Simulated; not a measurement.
## Single-point calculation of C2H8SSi

- system: C2H8SSi, SMILES CC[SiH2]S
- method: RKS PBE0-DH/def2-mTZVPP

The geometry comes from this level: PBE0-D4/def2-TZVP.

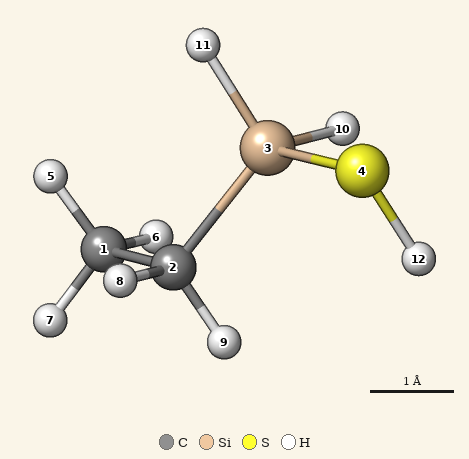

*The structure (ball-and-stick view, seen at a tilt; atoms are numbered from 1 in the order of the input).*

### Input file
```yaml
crystal:
  periodic: [true, true, true]
  atoms:
    - {symbol: C, position_ang: [-0.166622, 1.719013, 0.009617]}
    - {symbol: C, position_ang: [-0.592400, 0.276287, 0.270388]}
    - {symbol: Si, position_ang: [0.772425, -0.956014, -0.077707]}
    - {symbol: S, position_ang: [0.199043, -2.978950, 0.333485]}
    - {symbol: H, position_ang: [0.674667, 2.008406, 0.644728]}
    - {symbol: H, position_ang: [0.143191, 1.864812, -1.028554]}
    - {symbol: H, position_ang: [-0.982443, 2.418162, 0.208877]}
    - {symbol: H, position_ang: [-0.911144, 0.143668, 1.309158]}
    - {symbol: H, position_ang: [-1.456803, 0.012514, -0.348998]}
    - {symbol: H, position_ang: [1.215991, -0.820193, -1.492359]}
    - {symbol: H, position_ang: [1.937563, -0.725786, 0.816042]}
    - {symbol: H, position_ang: [-0.756470, -3.017120, -0.610678]}
basis:
  gaussian: {orbitals: def2-mTZVPP}
hamiltonian: {xc: {name: PBE0-DH}, pseudopotentials: {relativity: scalar}}
accuracy: high
```

Launched with:
```bash
dft run in.yaml --threads 4 --pin off --events-out ev --progress --plain --max-ram 10444MiB
```

### The program's output
```
Error: YAML parse error: error: line 2 column 3: crystal: missing field `lattice` (a structure is typed as `lattice` and `atoms`, a molecule's as `atoms` in Å alone, or read from a run's directory, `checkpoint`)
 --> <input>:2:3
  |
1 | crystal:
2 |   periodic: [true, true, true]
  |   ^ crystal: missing field `lattice` (a structure is typed as `lattice` and `atoms`, a molecule's as `atoms` in Å alone, or read from a run's directory, `checkpoint`)
3 |   atoms:
4 |     - {symbol: C, position_ang: [-0.166622, 1.719013, 0.009617]}
  |
```

### What the run reported

- outcome: refused by the program
- hardware: 4 threads of Intel Xeon @ 2.50GHz, 15 GiB of memory available, shared host

### What went wrong

The input was spoiled on purpose: periodic. The program refused the input: “YAML parse error: error: line 2 column 3: crystal: missing field `lattice` (a structure is typed as `lattice` and `atoms`, a molecule's as `atoms` in Å alone, or read from a run's directory, `checkpoint`) --> <input>:2:3 | 1 | crystal: 2 | periodic: [true, true, true] | ^ crystal: missing field `lattice` (a structure …”

Run time: the run behind this (12 atoms in its input) lasted 0.05 s of wall time on 4 threads of Intel Xeon Platinum 8259CL. The machine was shared with other jobs. The program was a development build.
